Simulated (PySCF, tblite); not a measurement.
# C₂₂H₁₄S: electronic excitations, NMR shifts

Wanted: electronic excitations, NMR shifts for C₂₂H₁₄S (`c1csc(-c2cccc3ccc4ccc5ccccc5c4c23)c1`).

Computed with tblite 0.8.0 and PySCF 2.14.0 and routines of our own; the level stands in each step. Atoms count from 0.

## Step 1: The system as given

37 atoms, charge 0, multiplicity 1; geometry from: force field, distance geometry or constructed start.

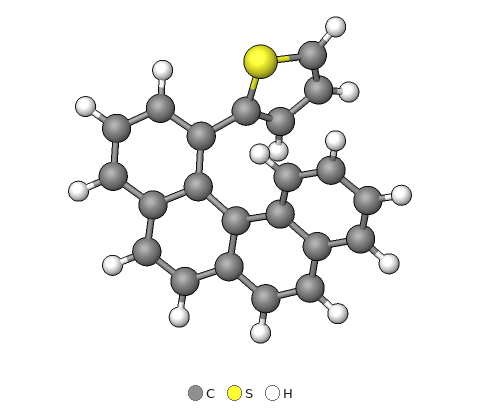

The starting geometry (carbon grey, sulfur yellow, hydrogen white).

## Step 2: Optimising the geometry with GFN2-xTB

What the job is given:

```
{"job": {"kind": "relax", "xc": "GFN2-xTB", "basis": "xTB"}, "charge": 0, "multiplicity": 1}
C     -0.588300     3.246600    -1.501700
C     -1.234900     3.927100    -0.493800
S     -2.064300     2.865700     0.562800
C     -1.559400     1.477600    -0.319800
C     -1.980700     0.108000     0.098400
C     -3.368500    -0.077000     0.304400
C     -3.916300    -1.342100     0.380400
C     -3.099400    -2.438000     0.160100
C     -1.722200    -2.292400    -0.056800
C     -1.011600    -3.426900    -0.423300
C      0.336500    -3.342000    -0.737400
C      1.040200    -2.161200    -0.519600
C      2.403500    -2.149800    -0.822300
C      3.200500    -1.050500    -0.537300
C      2.665200     0.019000     0.185600
C      3.521500     1.047500     0.612400
C      3.065900     2.061800     1.442200
C      1.755300     2.022300     1.888300
C      0.898100     1.011800     1.456300
C      1.291900     0.015100     0.531400
C      0.394400    -1.012900     0.022400
C     -1.080200    -1.023700     0.044400
C     -0.788600     1.845100    -1.401200
H     -0.015000     3.732200    -2.272900
H     -1.250800     4.993900    -0.312100
H     -4.046600     0.774800     0.353300
H     -4.983700    -1.468900     0.534700
H     -3.565000    -3.425800     0.127800
H     -1.506300    -4.386200    -0.544800
H      0.844900    -4.232200    -1.098000
H      2.879500    -3.012600    -1.298000
H      4.250800    -1.074200    -0.798900
H      4.569000     1.052100     0.307200
H      3.740600     2.844700     1.774400
H      1.393800     2.780400     2.580000
H     -0.097000     0.988300     1.884700
H     -0.380200     1.124300    -2.112600
```

Command:

```
$ OMP_NUM_THREADS=2 python large_run.py task.json out
```

The driver reads the jobs from task.json and runs them one after another.

Output:

```text
step      E/eV     max force
  0   -1563.81917    2.425
  1   -1563.98783    1.382
  2   -1564.03972    0.453
  3   -1564.06227    0.382
  4   -1564.10176    0.358
  5   -1564.12258    0.303
  6   -1564.14513    0.341
  7   -1564.16140    0.290
  8   -1564.17335    0.195
  9   -1564.18084    0.182
 10   -1564.18796    0.182
 11   -1564.19574    0.182
 12   -1564.20292    0.184
 13   -1564.20897    0.133
 14   -1564.21468    0.147
 15   -1564.22022    0.135
 16   -1564.22507    0.127
 17   -1564.22930    0.109
 18   -1564.23351    0.153
 19   -1564.23776    0.140
 20   -1564.24140    0.120
 21   -1564.24421    0.110
 22   -1564.24673    0.120
 23   -1564.24941    0.123
 24   -1564.25202    0.106
 25   -1564.25435    0.089
 26   -1564.25552    0.085
 27   -1564.25826    0.060
 28   -1564.25889    0.062
 29   -1564.26045    0.090
 30   -1564.26195    0.089
 31   -1564.26316    0.068
 32   -1564.26442    0.072
 33   -1564.26570    0.082
 34   -1564.26697    0.087
 35   -1564.26809    0.058
 36   -1564.26915    0.059
 37   -1564.27028    0.059
 38   -1564.27150    0.064
 39   -1564.27268    0.062
 40   -1564.27379    0.056
 41   -1564.27490    0.067
 42   -1564.27603    0.075
 43   -1564.27723    0.085
 44   -1564.27859    0.084
 45   -1564.28017    0.084
 46   -1564.28179    0.086
 47   -1564.28326    0.069
 48   -1564.28467    0.089
 49   -1564.28637    0.098
 50   -1564.28866    0.110
 51   -1564.29109    0.105
 52   -1564.29275    0.072
 53   -1564.29358    0.040
 54   -1564.29409    0.043
 55   -1564.29457    0.045
 56   -1564.29497    0.034
 57   -1564.29527    0.027
 58   -1564.29552    0.029
 59   -1564.29578    0.027
 60   -1564.29605    0.030
 61   -1564.29632    0.033
 62   -1564.29660    0.038
 63   -1564.29691    0.041
 64   -1564.29724    0.036
 65   -1564.29755    0.034
 66   -1564.29784    0.032
 67   -1564.29809    0.035
 68   -1564.29828    0.030
 69   -1564.29842    0.024
 70   -1564.29857    0.024
 71   -1564.29875    0.027
 72   -1564.29897    0.035
 73   -1564.29922    0.033
 74   -1564.29949    0.031
 75   -1564.29978    0.036
 76   -1564.30004    0.035
 77   -1564.30024    0.029
 78   -1564.30038    0.020
 79   -1564.30047    0.019
```

Along the way:

```csv
step,energy from step 0 (eV),largest force (eV/Å)
0,0.0000,2.4251
1,-0.1687,1.3813
2,-0.2206,0.4535
3,-0.2431,0.3819
4,-0.2826,0.3576
5,-0.3034,0.3032
6,-0.3260,0.3414
7,-0.3422,0.2907
8,-0.3542,0.1950
14,-0.3955,0.1474
20,-0.4222,0.1196
26,-0.4363,0.0855
32,-0.4452,0.0724
38,-0.4523,0.0646
44,-0.4594,0.0838
50,-0.4695,0.1099
56,-0.4758,0.0342
62,-0.4774,0.0382
68,-0.4791,0.0297
75,-0.4806,0.0355
76,-0.4809,0.0349
77,-0.4811,0.0292
78,-0.4812,0.0194
79,-0.4813,0.0190
```

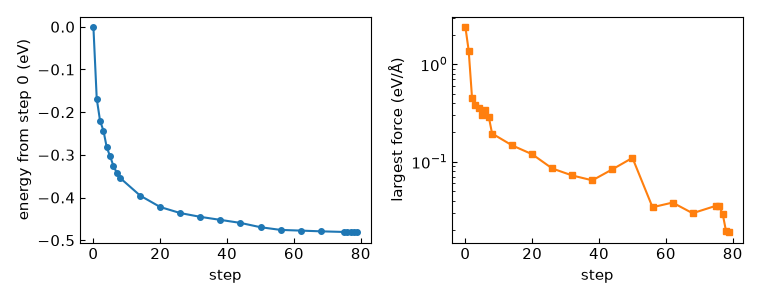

Energy and largest force along the relaxation.

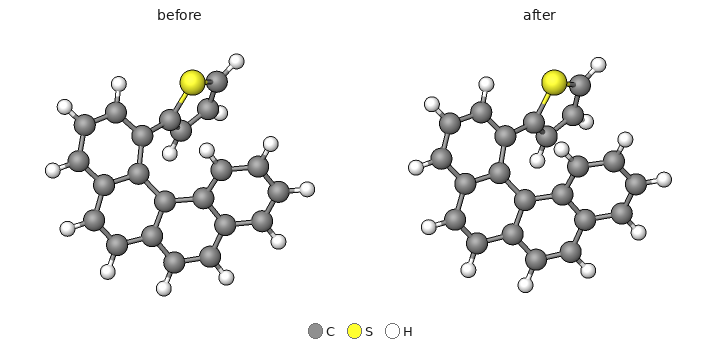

The geometry before (left) and after (right).

Distances of close pairs at the start and the end, largest changes first:

```csv
bond,before (Å),after (Å),change (Å)
C20–C21,1.475,1.436,-0.038
C3–C4,1.493,1.456,-0.037
C8–C9,1.388,1.420,+0.032
C12–C13,1.387,1.356,-0.031
C4–C5,1.415,1.384,-0.031
C9–C10,1.387,1.356,-0.031
C10–C11,1.392,1.419,+0.028
C4–C21,1.447,1.423,-0.024
```

The next job starts from the end point, and lists it.

## Step 3: Electronic excitations: TDA PBE0/6-31G*

What the job is given:

```
{"job": {"kind": "uv", "basis": "6-31G*", "grid": 1, "kgrid": 0, "vcut": 1.5, "nstates": 6, "ntriplets": 2, "tda": true, "delta": [], "pop": true, "xc": "PBE0"}, "charge": 0, "multiplicity": 1}
C     -0.301621     3.115753    -1.434637
C     -1.037904     3.851508    -0.563831
S     -2.000164     2.863827     0.459230
C     -1.386628     1.417433    -0.287128
C     -1.887019     0.104032     0.092687
C     -3.235955    -0.025203     0.373008
C     -3.835126    -1.275303     0.507794
C     -3.102687    -2.403565     0.247699
C     -1.727603    -2.314718    -0.028224
C     -0.998247    -3.465455    -0.429069
C      0.300720    -3.363791    -0.802949
C      1.017573    -2.156953    -0.593039
C      2.396838    -2.073359    -0.921180
C      3.111201    -0.952205    -0.654032
C      2.538335     0.096083     0.113611
C      3.316107     1.178778     0.560172
C      2.796398     2.111594     1.417299
C      1.495847     1.953049     1.905313
C      0.707910     0.924477     1.458534
C      1.176916     0.014441     0.493785
C      0.364682    -1.044803    -0.033821
C     -1.070188    -1.059490     0.032589
C     -0.501919     1.729361    -1.280375
H      0.361769     3.543453    -2.165348
H     -1.086294     4.917110    -0.459210
H     -3.842466     0.866420     0.442774
H     -4.886111    -1.342665     0.745742
H     -3.572613    -3.376063     0.235294
H     -1.523736    -4.407417    -0.489432
H      0.831164    -4.213776    -1.208782
H      2.857419    -2.921535    -1.408592
H      4.145265    -0.866239    -0.955652
H      4.344054     1.244692     0.233130
H      3.399208     2.942415     1.753664
H      1.116244     2.640621     2.646841
H     -0.273543     0.782343     1.884218
H     -0.014977     0.987003    -1.887519
```

Method: TDA PBE0/6-31G*, vertical, gas phase, core orbitals frozen in the response, virtual orbitals cut by energy.

Output:

```text
start: PBE on a coarse grid of 32028 points
cycle   1  E = -1243.7382581373  dE =  4.077e+00  |g| = 8.654e-01  |ddm| = 7.400e+00
cycle   2  E = -1243.4591134531  dE =  2.791e-01  |g| = 1.305e+00  |ddm| = 2.916e+00
cycle   3  E = -1243.9082103331  dE = -4.491e-01  |g| = 3.989e-01  |ddm| = 2.256e+00
cycle   4  E = -1243.9562622639  dE = -4.805e-02  |g| = 9.023e-02  |ddm| = 6.400e-01
cycle   5  E = -1243.9571738969  dE = -9.116e-04  |g| = 6.963e-02  |ddm| = 1.896e-01
cycle   6  E = -1243.9584869674  dE = -1.313e-03  |g| = 2.385e-02  |ddm| = 1.082e-01
cycle   7  E = -1243.9586077157  dE = -1.207e-04  |g| = 1.179e-02  |ddm| = 3.800e-02
cycle   8  E = -1243.9586451118  dE = -3.740e-05  |g| = 3.659e-03  |ddm| = 1.761e-02
final grid: 139530 points
cycle   9  E = -1243.8116391642  dE = -9.989e-03  |g| = 5.066e-02  |ddm| = 1.095e+00
cycle  10  E = -1243.8113665772  dE =  2.726e-04  |g| = 5.927e-02  |ddm| = 1.437e-01
cycle  11  E = -1243.8122823167  dE = -9.157e-04  |g| = 2.050e-02  |ddm| = 1.010e-01
cycle  12  E = -1243.8123976517  dE = -1.153e-04  |g| = 4.962e-03  |ddm| = 3.006e-02
cycle  13  E = -1243.8124035373  dE = -5.886e-06  |g| = 2.012e-03  |ddm| = 8.129e-03
cycle  14  E = -1243.8124045316  dE = -9.943e-07  |g| = 8.655e-04  |ddm| = 3.603e-03
cycle  15  E = -1243.8124018591  dE =  2.672e-06  |g| = 2.634e-04  |ddm| = 1.270e-03
cycle  16  E = -1243.8124022616  dE = -4.025e-07  |g| = 6.017e-05  |ddm| = 4.142e-04
converged SCF energy = -1243.8124022616

Static polarisability (au): isotropic 241.908, principal 114.925 283.881 326.917

Singlet excitations
state   eV       nm        f      main configurations
  1   3.6060    343.8   0.05343   H->L 0.67, H-2->L 0.21
  2   3.6822    336.7   0.02017   H->L+1 0.51, H-2->L 0.25, H->L 0.12
  3   3.8787    319.7   0.01339   H-1->L 0.72, H->L 0.09
  4   4.1400    299.5   0.05128   H-1->L+1 0.46, H->L+1 0.27, H-2->L 0.12
  5   4.3079    287.8   0.08502   H->L+2 0.62, H-2->L+1 0.12, H-1->L+1 0.09
  6   4.5063    275.1   0.20035   H-2->L+2 0.34, H-2->L 0.16, H-1->L+1 0.11

Triplet excitations (Tamm-Dancoff, eV): 2.5954 3.0253
```

It took 38 s on 2 threads of Arm Neoverse V2, shared host; peak memory 1 GiB.

Frontier orbitals and where they lie:

```csv
orbital,eV,atoms
HOMO−4,-7.21,"C17 11 %, C14 11 %, C8 10 %"
HOMO−3,-6.99,"S2 48 %, C0 26 %, C22 19 %"
HOMO−2,-6.08,"C12 12 %, C10 12 %, C19 12 %"
HOMO−1,-5.98,"C15 14 %, C18 13 %, C3 11 %"
HOMO,-5.63,"C1 11 %, C7 11 %, C4 10 %"
LUMO,-1.34,"C20 12 %, C7 11 %, C4 11 %"
LUMO+1,-0.90,"C10 14 %, C21 12 %, C12 11 %"
LUMO+2,-0.56,"C1 12 %, C18 11 %, C3 10 %"
LUMO+3,0.37,"C11 11 %, C17 11 %, C14 10 %"
```

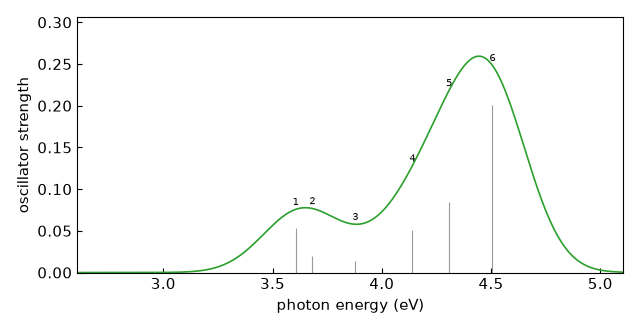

Absorption spectrum from the 6 singlet states computed; above the last one it falls off for lack of states. Lines are broadened to a width of 0.40 eV (Gaussian).

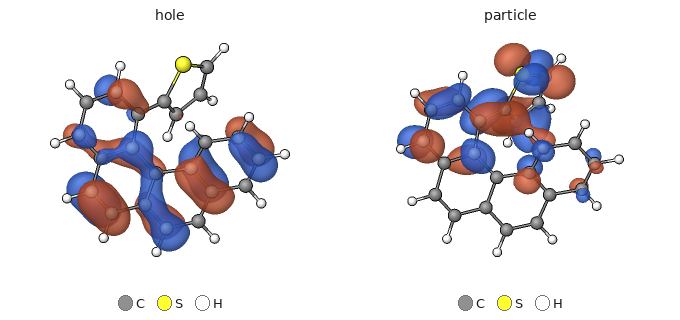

Leading natural transition orbitals of singlet state 6: the electron leaves the hole (left) for the particle orbital (right).

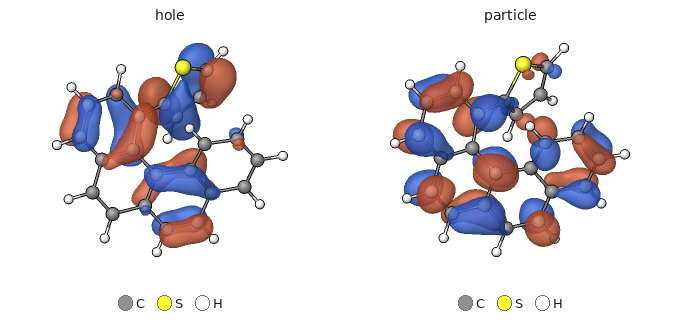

Leading natural transition orbitals of singlet state 1: the electron leaves the hole (left) for the particle orbital (right).

Ground-state properties from the same run:

```csv
property,computed
dipole moment (D),0.67
polarisability (Å³),35.85
HOMO–LUMO gap (eV),4.28
−ε(HOMO) (eV),5.63
```

Orbitals, density, ELF and potential are computed afterwards from the orbital file.

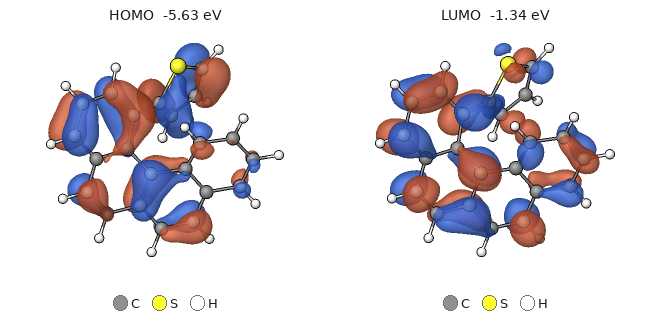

Frontier orbitals at PBE0/6-31G*; each surface holds 70 % of the orbital's density, blue and red mark the sign.

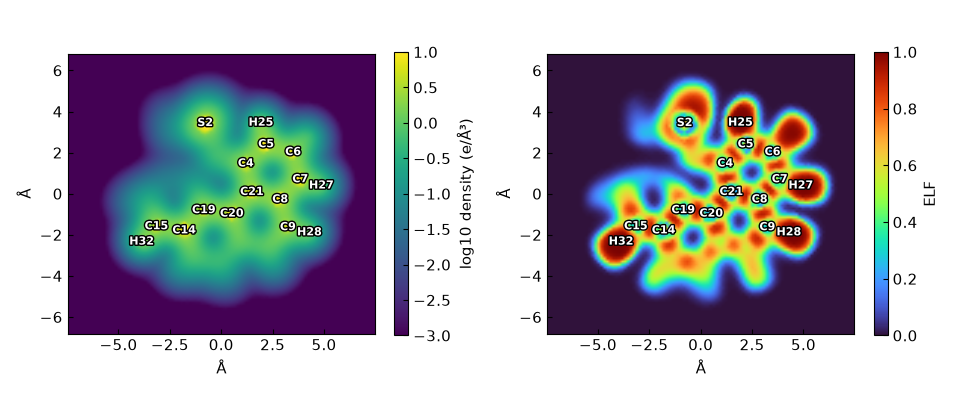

Density (left) and ELF (right) in a plane through or near 16 of the atoms.

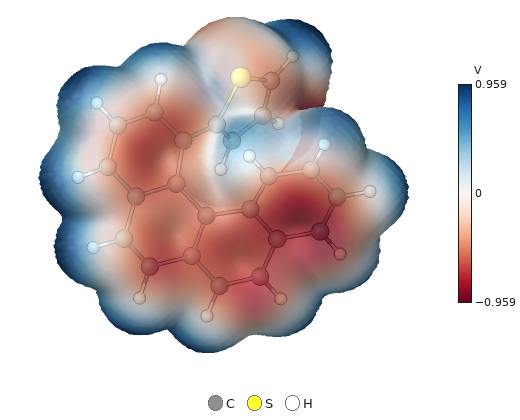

Electrostatic potential on the surface of density 0.002 e/bohr³; red is low, blue high. It runs from -0.93 V near C0 to 0.96 V near H24.

(Part 1 of 2 ends here.)
